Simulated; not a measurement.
```csv
atom,x (Å),y (Å),z (Å)
N,-0.8899,0.8064,-1.0141
C,0.3004,0.7062,-0.5789
Si,0.5334,-0.6370,0.7352
O,-0.9550,-1.2929,0.9155
H,-0.9964,1.5354,-1.7214
H,1.1128,1.3503,-0.9431
H,1.0333,-0.0298,1.9968
H,1.5311,-1.6353,0.2681
H,-1.5815,-0.8498,0.3246
```

Geometry: PBE0-D4/def2-TZVP.

Level of theory: RKS PBE0-D4/def2-TZVPP.

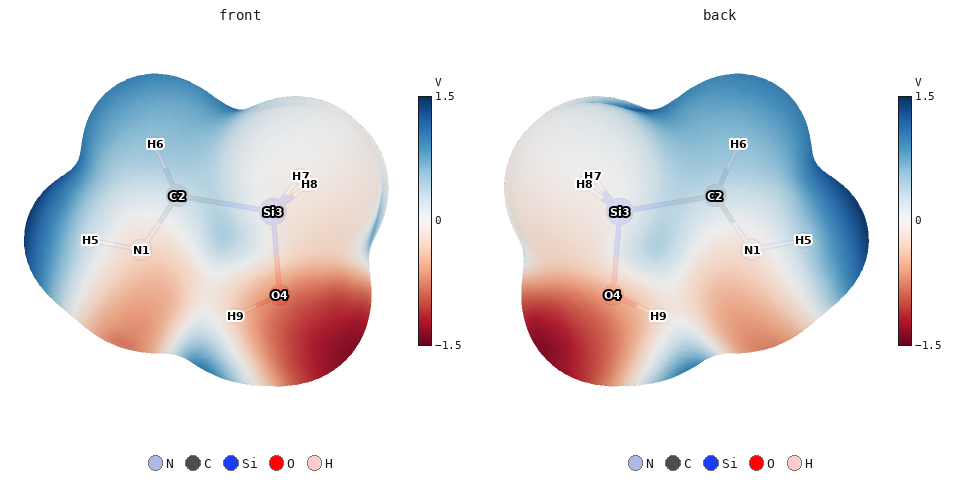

CH5NOSi. The electrostatic potential painted on the density surface at 0.001 e/bohr³, seen from the front and from behind; red is negative and blue positive.

### Describe the electrostatic potential map.

The most negative region (about −1.3 V) lies over O4, the most positive (about +1.4 V) over H5. O4 is a likely acceptor of a hydrogen bond.

Timing: the PBE0-D4/def2-TZVPP single point behind this (9 atoms in its input) took 2.8 s of wall time on 2 threads of Arm Neoverse V2. The host was shared, and the program was a development build.
